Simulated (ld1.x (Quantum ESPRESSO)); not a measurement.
**Pseudopotential generation for Pm: TM, LDA (PW92)**

Do these settings give a usable potential? It is generated, then checked for transferability, scattering, ghosts and hardness.

Program: ld1.x (Quantum ESPRESSO) 7.5. Reference atom: LDA (PW92), scalar-relativistic, spherical and spin-unpolarised. All values are calculated.

## Step 1: Starting point

The settings as typed:

```json
{
 "element": "promethium (Pm, Z = 61)",
 "type": "norm-conserving Troullier–Martins (Kleinman–Bylander form)",
 "frozen core": "[Kr]",
 "valence charge": "25",
 "reference configuration": "4d10 4f5 5s2 5p6 5d0 6s2 6p0",
 "partial waves": "5s (bound): rc 1.80 bohr; 4d (bound): rc 0.95 bohr; 4f (bound): rc 1.20 bohr; 5p (bound): rc 1.55 bohr",
 "occupied shells without a wave": "6s",
 "local potential": "the p channel",
 "core correction": "not asked for"
}
```

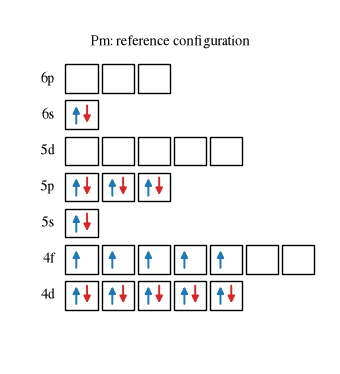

The outer shells as boxes. The arrows follow Hund's rule for the drawing; the calculation itself is spin-unpolarised.

The nodes and maxima of the atom's own shells, from an earlier all-electron run, set the scale for the radii.

All-electron outer shells of the reference configuration (LDA (PW92), scalar-relativistic, ld1.x):

```csv
shell,level (eV),outermost node (bohr),outermost maximum (bohr)
4s,-316.54,0.31,0.55
4p,-236.17,0.31,0.58
4d,-122.64,0.29,0.60
5s,-41.99,0.70,1.29
5p,-22.76,0.75,1.46
6s,-3.68,1.73,3.68
4f,-2.35,–,0.64
5d,-1.95,0.86,2.23
6p,-1.27,2.09,5.02
```

## Step 2: Generating the potential

File Pm.in:

```
 &input
   title='Pm', zed=61., rel=1, dft='PW', iswitch=3,
   config='[Xe] 4f5 5d0 6s2 6p0',
   nld=4, rlderiv=1.95, eminld=-11.0, emaxld=5.0, deld=0.04
 /
 &inputp
   pseudotype=2, tm=.true., lloc=1,
   nlcc=.false.,
   file_pseudopw='Pm.UPF', file_wfcaegen='ae.wfc', file_wfcncgen='nc.wfc', file_beta='beta', file_chi='chi'
 /
4
5S  1  0   2.00   0.00  1.80  1.80  0.0
4D  3  2  10.00   0.00  0.95  0.95  0.0
4F  4  3   5.00   0.00  1.20  1.20  0.0
5P  2  1   6.00   0.00  1.55  1.55  0.0
 &test
   configts(1)='4d10 4f5 5s2 5p6 5d0 6s2 6p0'
 /
```

Run with:

```
$ ld1.x < Pm.in > Pm.out
```

The output, Pm.out (without the banner and most projector matrices):

```text
     Program LD1 v.7.5
     --------------------------- All-electron run ----------------------------

     Pm
     scalar relativistic calculation

     atomic number is 61.00
     dft =PW   lsd =0 sic =0 latt =0  beta=0.20 tr2=1.0E-14
     Exchange-correlation= PW
                           (   1   4   0   0   0   0   0)
     mesh =1259 r(mesh) = 100.89962 a.u. xmin = -7.00 dx = 0.01250
     1 Ry =  13.60569312 eV, c = 137.03599908

     n l     nl                  e(Ry)          e(Ha)          e(eV)
     1 0     1S 1( 2.00)     -3305.9818     -1652.9909    -44980.1742
     2 0     2S 1( 2.00)      -537.5884      -268.7942     -7314.2626
     2 1     2P 1( 6.00)      -480.3005      -240.1503     -6534.8215
     3 0     3S 1( 2.00)      -117.1905       -58.5952     -1594.4576
     3 1     3P 1( 6.00)       -99.2018       -49.6009     -1349.7099
     4 0     4S 1( 2.00)       -23.2650       -11.6325      -316.5366
     4 1     4P 1( 6.00)       -17.3579        -8.6789      -236.1659
     3 2     3D 1(10.00)       -74.4882       -37.2441     -1013.4630
     5 0     5S 1( 2.00)        -3.0863        -1.5431       -41.9908
     5 1     5P 1( 6.00)        -1.6725        -0.8362       -22.7553
     4 2     4D 1(10.00)        -9.0138        -4.5069      -122.6390
     4 3     4F 1( 5.00)        -0.1724        -0.0862        -2.3452
     5 2     5D 1( 0.00)        -0.1432        -0.0716        -1.9480
     6 0     6S 1( 2.00)        -0.2703        -0.1352        -3.6781
     6 1     6P 1( 0.00)        -0.0931        -0.0465        -1.2661

     final scf error:  7.7E-15 reached in  28 iterations

     Etot =  -20027.031675 Ry,  -10013.515838 Ha, -272481.647137 eV

     Ekin =   21356.967900 Ry,   10678.483950 Ha,  290576.351281 eV
     Encl =  -48710.884856 Ry,  -24355.442428 Ha, -662745.351102 eV
     Eh   =    7769.987543 Ry,    3884.993771 Ha,  105716.066078 eV
     Exc  =    -443.102262 Ry,    -221.551131 Ha,   -6028.713394 eV

     normalization and overlap integrals

     s(1S/1S) =  1.000000  <r> =   0.0232  <r2> =    0.0007  r(max) =   0.0148
     s(2S/2S) =  1.000000  <r> =   0.0990  <r2> =    0.0116  r(max) =   0.0843
     s(2P/2P) =  1.000000  <r> =   0.0871  <r2> =    0.0093  r(max) =   0.0673
     s(3S/3S) =  1.000000  <r> =   0.2608  <r2> =    0.0777  r(max) =   0.2379
     s(3P/3P) =  1.000000  <r> =   0.2590  <r2> =    0.0777  r(max) =   0.2350
     s(4S/4S) =  1.000000  <r> =   0.5932  <r2> =    0.3972  r(max) =   0.5497
     s(4P/4P) =  1.000000  <r> =   0.6282  <r2> =    0.4489  r(max) =   0.5779
     s(3D/3D) =  1.000000  <r> =   0.2363  <r2> =    0.0657  r(max) =   0.1924
     s(5S/5S) =  1.000000  <r> =   1.4389  <r2> =    2.3320  r(max) =   1.2861
     s(5P/5P) =  1.000000  <r> =   1.6957  <r2> =    3.2751  r(max) =   1.4574
     s(4D/4D) =  1.000000  <r> =   0.6887  <r2> =    0.5507  r(max) =   0.6000
     s(4F/4F) =  1.000001  <r> =   1.0667  <r2> =    1.6213  r(max) =   0.6387
     s(5D/5D) =  1.000000  <r> =   3.2826  <r2> =   13.4367  r(max) =   2.2292
     s(6S/6S) =  1.000000  <r> =   4.3168  <r2> =   21.1722  r(max) =   3.6753
     s(6P/6P) =  1.000000  <r> =   5.9968  <r2> =   41.2479  r(max) =   5.0235

     ------------------------ End of All-electron run ------------------------

     --------------------- Generating NC pseudopotential ---------------------

      Generating local pot.: lloc=1, matching radius rcloc =   1.5500

      Wfc   5S  rcut= 1.802  Using Troullier-Martins method

      Wfc   4D  rcut= 0.941  Using Troullier-Martins method

      Wfc   4F  rcut= 1.208  Using Troullier-Martins method

     ------------------- End of pseudopotential generation -------------------

     [... the all-electron block is printed once more ...]


     Computing logarithmic derivative in   1.95501

       Warning: n=3, l=2 expected 0 nodes, found 1
       Setting wfc to zero for this iteration
       (This warning will only be printed once per wavefunction)

       Warning: n=3, l=1 expected 1 nodes, found 0
       Setting wfc to zero for this iteration
       (This warning will only be printed once per wavefunction)

     Computing logarithmic derivative in   1.95501
     Computing the partial wave expansion
     R is outside the sphere for l=    0 j= 0.00
       no projector for channel:   1
     R is outside the sphere for l=    2 j= 0.00
     R is outside the sphere for l=    3 j= 0.00

     ---------------------- Testing the pseudopotential ----------------------

     Pm
     scalar relativistic calculation

     atomic number is 61.00   valence charge is 25.00
     dft =PW   lsd =0 sic =0 latt =0  beta=0.20 tr2=1.0E-14
     mesh =1259 r(mesh) = 100.89962 xmin = -7.00 dx = 0.01250

     n l     nl             e AE (Ry)        e PS (Ry)    De AE-PS (Ry)
     3 2     4D   1(10.00)       -9.01380       -9.01393        0.00013
     4 3     4F   1( 5.00)       -0.17237       -0.17234       -0.00003
     1 0     5S   1( 2.00)       -3.08627       -3.08628        0.00001
     2 1     5P   1( 6.00)       -1.67248       -1.67250        0.00001
     4 2     5D   1( 0.00)       -0.14317       -0.06691       -0.07626  !
     2 0     6S   1( 2.00)       -0.27034       -0.27937        0.00904  !
     3 1     6P   1( 0.00)       -0.09306       -0.09306        0.00000

     eps = 2.7E-15  iter = 18

     Etot =  -20027.031675 Ry,  -10013.515838 Ha, -272481.647137 eV
     Etotps =  -569.276413 Ry,    -284.638207 Ha,   -7745.400180 eV

     Ekin =     375.058887 Ry,     187.529443 Ha,    5102.936115 eV
     Encl =    -950.395703 Ry,    -475.197851 Ha,  -12930.792276 eV
     Ehrt =     474.939773 Ry,     237.469887 Ha,    6461.884810 eV
     Ecxc =     -42.512297 Ry,     -21.256149 Ha,    -578.409272 eV
     Epseu=    -426.367073 Ry,    -213.183537 Ha,   -5801.019556 eV

     ---------------------- End of pseudopotential test ----------------------
```

Wall time 3.1 s (1 thread of Intel Xeon 6975P-C, shared host). (Generation and the later configuration tests together.)

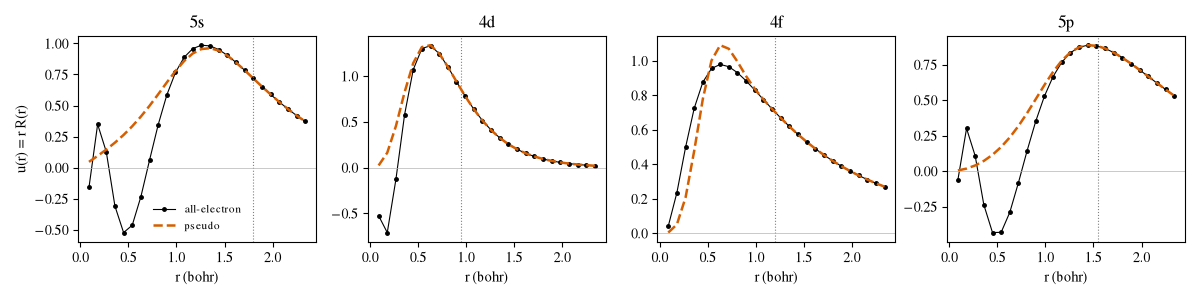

All-electron and pseudo partial waves (5s, 4d, 4f, 5p), with the matching radii dotted. The curves join 26 sampled radii, too few to resolve the innermost nodes.

[end of part 1 of 2]
